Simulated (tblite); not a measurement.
# Geometry relaxation, with input and output: C₃H₆Cl₂OSi (part 1 of 2)

- system: C₃H₆Cl₂OSi, SMILES CC(Cl)(Cl)[SiH2]C=O
- method: GFN2-xTB geometry optimisation, gas phase (tblite 0.8.0)

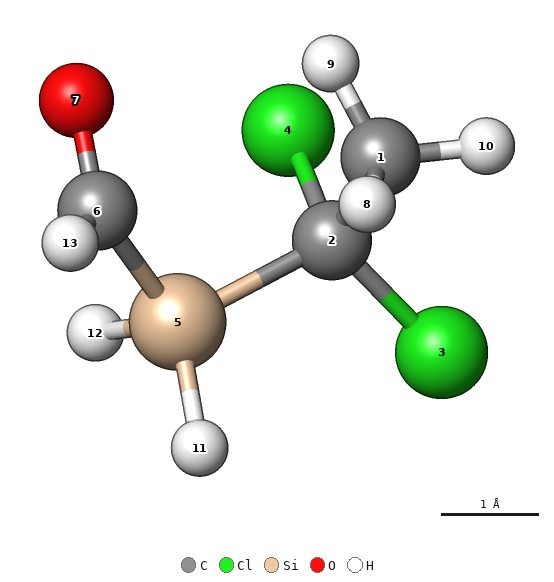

*The input geometry (ball-and-stick view, seen at a tilt; atoms are numbered from 1 in the order of the input).*

Bond lengths as drawn: C–C 1.52 Å, C–Cl 1.74 to 1.79 Å, C–H 1.06 to 1.12 Å, C–O 1.23 Å, C–Si 1.84 to 1.87 Å and H–Si 1.47 Å.

### Summary

| quantity | value |
| --- | --- |
| outcome | converged |
| total energy | −662.1293 eV |
| hardware | 1 CPU thread, shared host |
| wall time | 1.1 s |
| peak memory | 0.18 GiB |

### The input
```
{"job": {"kind": "relax", "xc": "GFN2-xTB", "basis": "xTB"}, "charge": 0, "multiplicity": 1}
C     -1.236800     0.888400     0.119800
C     -0.895300    -0.527200    -0.313300
Cl    -1.741700    -1.084600    -1.724900
Cl    -1.279200    -1.563600     1.092400
Si     0.951100    -0.731200    -0.551300
C      1.713600     0.426400     0.655500
O      1.422500     0.308200     1.841100
H     -0.630100     1.657800    -0.418600
H     -1.099100     0.952200     1.216300
H     -2.318100     1.020000    -0.159200
H      1.367000    -0.419100    -1.929000
H      1.351600    -2.095200    -0.159500
H      2.390100     1.168300     0.313000
```

The first line tells a small driver script what to run in tblite; the rest is the geometry in Å.

Run as:
```bash
OMP_NUM_THREADS=1 python <driver script> task.json out
```

### Log
```
step      E/eV     max force
  0    -661.60628    2.577
  1    -661.75366    2.870
  2    -661.85207    0.763
  3    -661.88229    0.527
  4    -661.92745    0.464
  5    -661.94251    0.299
  6    -661.95071    0.223
  7    -661.95574    0.211
  8    -661.96199    0.252
  9    -661.96853    0.280
 10    -661.97431    0.201
 11    -661.97835    0.159
 12    -661.98168    0.176
 13    -661.98548    0.246
 14    -661.99021    0.270
 15    -661.99497    0.226
 16    -661.99889    0.172
 17    -662.00231    0.176
 18    -662.00614    0.210
 19    -662.01069    0.250
 20    -662.01537    0.264
 21    -662.01957    0.187
 22    -662.02290    0.131
 23    -662.02544    0.168
 24    -662.02791    0.181
 25    -662.03033    0.166
 26    -662.03216    0.110
 27    -662.03349    0.088
 28    -662.03454    0.097
 29    -662.03542    0.095
 30    -662.03620    0.079
 31    -662.03691    0.076
 32    -662.03771    0.113
 33    -662.03893    0.180
 34    -662.04072    0.213
 35    -662.04263    0.157
 36    -662.04404    0.090
 37    -662.04471    0.062
 38    -662.04509    0.056
 39    -662.04537    0.042
 40    -662.04566    0.041
 41    -662.04593    0.049
 42    -662.04630    0.083
 43    -662.04679    0.094
 44    -662.04733    0.074
 45    -662.04784    0.054
 46    -662.04828    0.054
 47    -662.04866    0.066
 48    -662.04896    0.053
 49    -662.04919    0.043
 50    -662.04946    0.041
 51    -662.04988    0.062
 52    -662.05055    0.086
 53    -662.05147    0.093
 54    -662.05258    0.121
 55    -662.05392    0.133
 56    -662.05589    0.172
 57    -662.05903    0.241
 58    -662.06249    0.217
 59    -662.05857    0.836
 60    -662.06558    0.205
 61    -662.06767    0.151
 62    -662.06884    0.276
 63    -662.07115    0.220
 64    -662.07719    0.175
 65    -662.08458    0.170
 66    -662.09102    0.158
 67    -662.08786    0.600
 68    -662.08542    1.148
 69    -662.09329    0.340
 70    -662.09753    0.123
 71    -662.09975    0.104
 72    -662.10189    0.396
 73    -662.10446    0.193
 74    -662.10917    0.146
 75    -662.11071    0.135
 76    -662.11229    0.101
 77    -662.11341    0.073
 78    -662.11479    0.104
 79    -662.11606    0.095
 80    -662.11716    0.196
 81    -662.11837    0.155
 82    -662.11940    0.174
 83    -662.12014    0.110
 84    -662.12061    0.129
 85    -662.12108    0.064
 86    -662.12155    0.086
 87    -662.12215    0.077
 88    -662.12267    0.073
 89    -662.12313    0.046
 90    -662.12348    0.059
 91    -662.12401    0.066
 92    -662.12473    0.066
 93    -662.12565    0.070
 94    -662.12638    0.135
 95    -662.12609    0.267
 96    -662.12712    0.041
 97    -662.12724    0.086
 98    -662.12738    0.024
 99    -662.12749    0.024
100    -662.12756    0.023
101    -662.12766    0.023
102    -662.12776    0.027
103    -662.12787    0.026
104    -662.12797    0.022
105    -662.12804    0.015
106    -662.12808    0.014
107    -662.12811    0.017
108    -662.12814    0.016
109    -662.12819    0.024
110    -662.12827    0.027
111    -662.12840    0.034
112    -662.12854    0.029
113    -662.12862    0.019
114    -662.12866    0.020
115    -662.12869    0.020
116    -662.12873    0.020
117    -662.12880    0.024
118    -662.12888    0.027
119    -662.12897    0.026
120    -662.12905    0.022
121    -662.12911    0.018
122    -662.12916    0.014
123    -662.12918    0.012
124    -662.12920    0.023
125    -662.12923    0.014
126    -662.12927    0.013
127    -662.12931    0.018
128    -662.12932    0.015
129    -662.12933    0.011
130    -662.12934    0.009
```

### Trajectory as extended XYZ (Å, eV, eV/Å), 17 of the 131 frames kept, from step=0 to step=130
```
13
Properties=species:S:1:pos:R:3:forces:R:3 step=0 energy=-661.60628
C    -1.2368    0.8884    0.1198   -1.1870   0.3560  -0.6150
C    -0.8953   -0.5272   -0.3133    0.3030   0.4490   0.8490
Cl   -1.7417   -1.0846   -1.7249   -0.4930  -0.0640  -0.4430
Cl   -1.2792   -1.5636    1.0924   -0.2980  -0.4660   0.0890
Si    0.9511   -0.7312   -0.5513    0.7390  -1.8140  -1.4750
C     1.7136    0.4264    0.6555   -0.6080  -0.2620   2.4900
O     1.4225    0.3082    1.8411    0.5650   0.4470  -1.0980
H    -0.6301    1.6578   -0.4186   -0.5170  -0.6290   0.4710
H    -1.0991    0.9522    1.2163   -0.0850   0.2890  -0.7750
H    -2.3181    1.0200   -0.1592    0.8600   0.3670   0.5710
H     1.3670   -0.4191   -1.9290   -0.1130   0.0620   0.1390
H     1.3516   -2.0952   -0.1595   -0.1010   0.2080  -0.1250
H     2.3901    1.1683    0.3130    0.9350   1.0570  -0.0780
13
Properties=species:S:1:pos:R:3:forces:R:3 step=8 energy=-661.96199
C    -1.2856    0.8812    0.0990    0.1940  -0.0150   0.1050
C    -0.8807   -0.5390   -0.2809    0.0980   0.1790   0.1480
Cl   -1.7798   -1.0679   -1.7243   -0.0310  -0.0040  -0.1040
Cl   -1.3305   -1.6292    1.0725   -0.0550  -0.0550  -0.0520
Si    1.0212   -0.8094   -0.5892   -0.1510   0.0170   0.0580
C     1.7564    0.4230    0.6981    0.0190   0.0470   0.0450
O     1.4634    0.3670    1.8633    0.0370  -0.0200   0.0380
H    -0.6753    1.6140   -0.4324   -0.1040  -0.1030  -0.0770
H    -1.1185    1.0211    1.1696    0.0180   0.0100  -0.1370
H    -2.3325    1.0779   -0.1119   -0.0740  -0.0720  -0.0090
H     1.3636   -0.4020   -1.9580   -0.0300  -0.0370   0.1610
H     1.3611   -2.1673   -0.1807   -0.0050   0.0310  -0.1130
H     2.4327    1.2312    0.3571    0.0860   0.0230  -0.0630
13
Properties=species:S:1:pos:R:3:forces:R:3 step=16 energy=-661.99889
C    -1.3008    0.8692    0.0954    0.0500   0.0670   0.0690
C    -0.8939   -0.5508   -0.2475    0.0140   0.1320  -0.1090
Cl   -1.7503   -1.0204   -1.7509    0.0320  -0.0860  -0.0520
Cl   -1.4037   -1.6757    1.0413   -0.0700   0.0220   0.0430
Si    1.0017   -0.7995   -0.5287    0.0340  -0.0230  -0.0500
C     1.7867    0.4441    0.7264    0.0990  -0.1070   0.0680
O     1.5438    0.4059    1.9037   -0.0110   0.0250   0.0150
H    -0.7425    1.5738   -0.5206   -0.0740  -0.0380  -0.1000
H    -1.0687    1.0884    1.1354    0.0000  -0.0700   0.0380
H    -2.3639    1.0262   -0.0715   -0.0420  -0.0150   0.0700
H     1.3446   -0.3946   -1.8895   -0.0020   0.0900  -0.0180
H     1.3562   -2.1864   -0.2609   -0.0100   0.0320   0.0850
H     2.4865    1.2204    0.3498   -0.0200  -0.0280  -0.0590
13
Properties=species:S:1:pos:R:3:forces:R:3 step=24 energy=-662.02791
C    -1.3249    0.8634    0.0842    0.0120   0.0450   0.0200
C    -0.9019   -0.5485   -0.2500   -0.0240   0.0790  -0.1610
Cl   -1.6810   -1.0231   -1.8008    0.0000  -0.0390   0.0000
Cl   -1.4939   -1.6516    1.0105   -0.0140  -0.1240   0.1030
Si    0.9991   -0.7914   -0.4962    0.0110  -0.0270  -0.0060
C     1.8348    0.4146    0.7619   -0.0010   0.0350  -0.0420
O     1.6277    0.4420    1.9454   -0.0220  -0.0680  -0.0250
H    -0.8663    1.5520   -0.6236   -0.0430   0.0450   0.0200
H    -0.9966    1.1079    1.0932    0.0360   0.0350  -0.0370
H    -2.4059    0.9755    0.0349   -0.0350  -0.0140   0.0110
H     1.3329   -0.3121   -1.8399    0.0080   0.0020   0.0490
H     1.3408   -2.1855   -0.2556   -0.0090   0.0110   0.0380
H     2.5308    1.1572    0.3181    0.0790   0.0210   0.0280
13
Properties=species:S:1:pos:R:3:forces:R:3 step=32 energy=-662.03771
C    -1.3425    0.8685    0.0752    0.0110  -0.0080   0.0080
C    -0.9130   -0.5423   -0.2658    0.0540   0.0590  -0.0800
Cl   -1.6730   -1.0441   -1.8172   -0.0090   0.0400   0.0580
Cl   -1.4969   -1.6577    1.0007    0.0090  -0.0070   0.0200
Si    0.9932   -0.7864   -0.4918    0.0380   0.0240  -0.0110
C     1.8572    0.4088    0.7575   -0.0320   0.0170   0.0060
O     1.6391    0.4212    1.9396    0.0050  -0.0100   0.0180
H    -0.9341    1.5733   -0.6487   -0.0320  -0.0650  -0.0220
H    -0.9591    1.1239    1.0626   -0.0370   0.0020  -0.0210
H    -2.4272    0.9603    0.0806   -0.0030  -0.0070   0.0250
H     1.3431   -0.2885   -1.8227    0.0000  -0.0440  -0.0150
H     1.3300   -2.1780   -0.2213   -0.0190   0.0440  -0.0070
H     2.5789    1.1415    0.3334    0.0150  -0.0450   0.0210
13
Properties=species:S:1:pos:R:3:forces:R:3 step=41 energy=-662.04593
C    -1.3689    0.8717    0.0649    0.0030  -0.0060   0.0090
C    -0.9123   -0.5270   -0.2813    0.0330   0.0290  -0.0220
Cl   -1.6854   -1.0313   -1.8213    0.0090  -0.0030   0.0170
Cl   -1.4632   -1.6574    0.9907    0.0060   0.0070   0.0170
Si    0.9973   -0.7564   -0.4978   -0.0050  -0.0190  -0.0100
C     1.8786    0.4035    0.7737    0.0050  -0.0420  -0.0120
O     1.6469    0.3990    1.9534   -0.0160   0.0270  -0.0210
H    -1.0367    1.5663   -0.7049   -0.0120   0.0010   0.0110
H    -0.9372    1.1618    1.0207    0.0120   0.0200   0.0010
H    -2.4528    0.9248    0.1438   -0.0310  -0.0060  -0.0150
H     1.3673   -0.3035   -1.8398   -0.0070  -0.0040   0.0290
H     1.3102   -2.1467   -0.1942    0.0160   0.0110  -0.0290
H     2.6518    1.0956    0.3744   -0.0120  -0.0150   0.0240
13
Properties=species:S:1:pos:R:3:forces:R:3 step=49 energy=-662.04919
C    -1.3840    0.8811    0.0620    0.0200  -0.0110  -0.0110
C    -0.9007   -0.5093   -0.2810   -0.0010  -0.0300  -0.0030
Cl   -1.6803   -1.0286   -1.8121    0.0010  -0.0280   0.0060
Cl   -1.4285   -1.6370    1.0050   -0.0090  -0.0130   0.0170
Si    1.0041   -0.7602   -0.5025    0.0000   0.0100  -0.0190
C     1.8832    0.3833    0.7811   -0.0070   0.0000  -0.0050
O     1.6114    0.4063    1.9520   -0.0110   0.0180  -0.0040
H    -1.0945    1.5774   -0.7222    0.0070   0.0060  -0.0210
H    -0.9353    1.1979    1.0010   -0.0100   0.0030   0.0240
H    -2.4684    0.8978    0.1637    0.0150   0.0180   0.0100
H     1.3755   -0.3038   -1.8416    0.0030   0.0140   0.0070
H     1.3278   -2.1535   -0.2202   -0.0250   0.0280  -0.0210
H     2.6853    1.0491    0.3970    0.0170  -0.0160   0.0190
13
Properties=species:S:1:pos:R:3:forces:R:3 step=57 energy=-662.05903
C    -1.3918    0.8877    0.0531   -0.0840   0.0390  -0.0090
C    -0.8816   -0.5004   -0.2539   -0.2110  -0.1160  -0.0040
Cl   -1.6642   -1.1187   -1.7526   -0.0250   0.0810   0.0450
Cl   -1.3744   -1.6025    1.0802    0.0950   0.0860  -0.0720
Si    1.0039   -0.7272   -0.5396    0.1410  -0.0370  -0.0050
C     1.8755    0.3512    0.7991    0.0520   0.0690   0.1040
O     1.4628    0.4922    1.9208    0.0140   0.0030  -0.1020
H    -1.1578    1.5691   -0.7643    0.0360  -0.0590   0.0130
H    -0.9268    1.2543    0.9680    0.0140  -0.0480  -0.0440
H    -2.4730    0.8800    0.1970    0.0380  -0.0070  -0.0170
H     1.4016   -0.2223   -1.8558   -0.0740   0.0390   0.0410
H     1.3140   -2.1410   -0.3664    0.0130   0.0180   0.0280
H     2.8076    0.8780    0.4966   -0.0090  -0.0660   0.0220
13
Properties=species:S:1:pos:R:3:forces:R:3 step=65 energy=-662.08458
C    -1.4231    0.8785    0.0250    0.0820   0.0980   0.0180
C    -0.8814   -0.5041   -0.2487    0.0740   0.1060   0.0050
Cl   -1.6933   -1.1801   -1.6958   -0.0580  -0.0660   0.0170
Cl   -1.2574   -1.5387    1.1593   -0.0070  -0.1310  -0.0200
Si    1.0154   -0.6764   -0.5645   -0.1110  -0.0360  -0.0550
C     1.8961    0.3110    0.8357   -0.1100  -0.0190   0.0790
O     1.3353    0.6354    1.8504    0.1470   0.0610  -0.0590
H    -1.2562    1.5138   -0.8453   -0.0340  -0.0040   0.0740
H    -0.8950    1.2954    0.8845   -0.0690   0.0000  -0.0740
H    -2.4901    0.8504    0.2514    0.0800  -0.0060  -0.0650
H     1.3768   -0.0761   -1.8484   -0.0280   0.0340   0.0010
H     1.3093   -2.1022   -0.5001    0.0760   0.0100   0.0360
H     2.9592    0.5936    0.6787   -0.0420  -0.0470   0.0420
```

Hardware used: one thread of Arm Neoverse V1. The machine was shared with other jobs.
